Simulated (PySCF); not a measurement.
**C4H8Si: density, localisation and related maps**

Input

```
{"job": {"kind": "nmr", "xc": "PBE0", "basis": "pcSseg-1"}, "charge": 0, "multiplicity": 1}
C      2.513137     1.403927    -0.336340
C      1.808033     0.430525    -0.372046
Si     0.700863    -1.053023    -0.416708
C     -0.843727    -0.664405     0.629275
C     -1.606733     0.557898     0.131160
H      3.134575     2.253046    -0.304554
H      1.424068    -2.195885     0.155407
H      0.325804    -1.304896    -1.814275
H     -0.552861    -0.501803     1.668975
H     -1.512572    -1.527834     0.629586
H     -2.481839     0.751895     0.750328
H     -1.942698     0.410583    -0.893390
H     -0.970438     1.440458     0.154856
```

Command:

```sh
OMP_NUM_THREADS=1 python probes_run.py task.json out
```

Geometry: GFN2-xTB.

These are results of PBE0/pcSseg-1, SCF density, gas phase, non-relativistic (PySCF), not measurements.

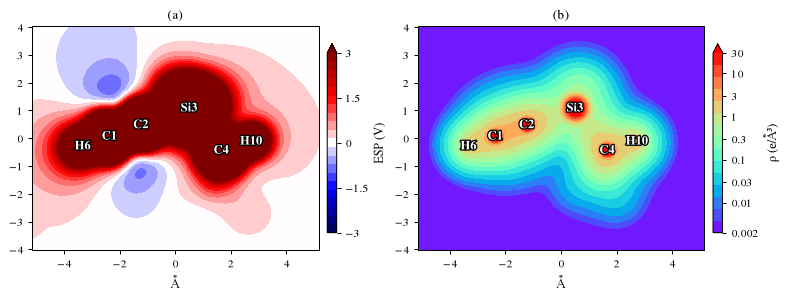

Figure 1. (a) molecular electrostatic potential; (b) total electron density on the plane of atoms C2, Si3 and C4.

Interpret the plot.

- Atoms in the plane: C, Si and H.
- C–C (1.20 Å): ρ is about 2.8 e/Å³ halfway.
- C–Si (1.85 Å): ρ is about 0.92 e/Å³ halfway.
- C–H (1.05 Å): the density is about 2.1 e/Å³ at the midpoint.
- C–Si (1.91 Å): ρ is about 0.92 e/Å³ halfway.
- In this plane, outside the dense part of the molecule, the potential is most negative (−0.9 V) near C2.

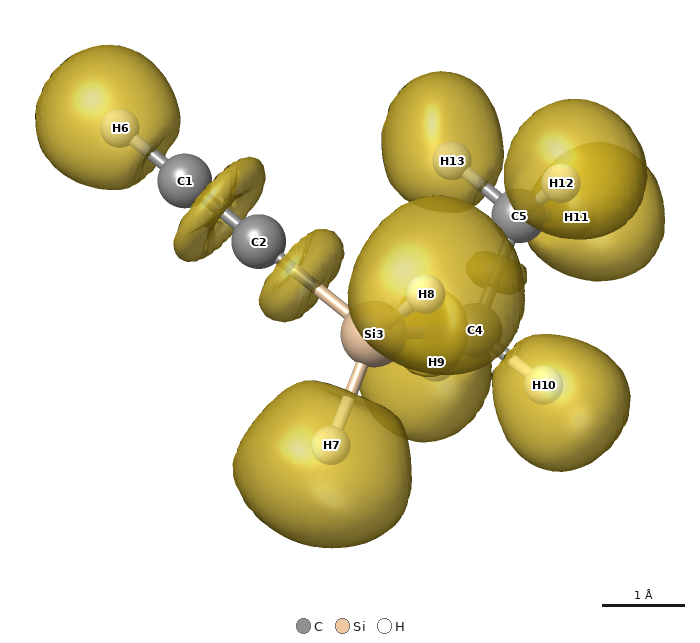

Figure 2. Isosurface of the ELF at 0.85 (yellow), seen at a tilt. Core shells and regions of very low density are left out.

Where are the electrons localised?

The ELF exceeds this value in two regions between bonded C–C atoms (shared pairs), two regions between bonded C–Si atoms (shared pairs) and eight regions around hydrogen nuclei. Along the contacts the grid gives the following. C–C (1.20 Å): the ELF peaks at about 0.85 between the atoms (a short, multiple covalent bond). C–Si (1.85 Å): the ELF peaks at about 0.95 between the atoms; localised, covalent bonding.

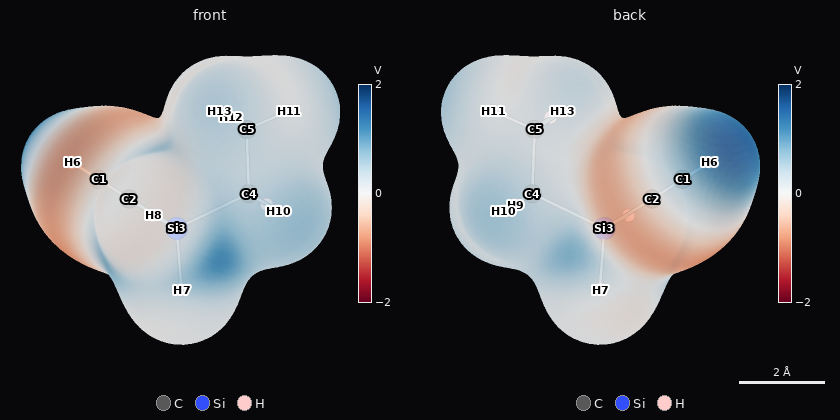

Figure 3. The molecular electrostatic potential painted on the density surface at 0.002 e/bohr³, seen from the front and from behind; red is negative and blue positive.

Describe the electrostatic potential map.

The most negative region (about −0.8 V) lies over C1 and C2, the most positive (about +1.6 V) over H6.

What dipole moment does the calculation give?

Its dipole moment is 0.63 D.

Run time: the PBE0/pcSseg-1 NMR shielding run behind this (13 atoms in its input) needed 15 s on one thread of Arm Neoverse V2, with a peak memory of 0.65 GiB. The host was shared with other jobs, which can slow a run.
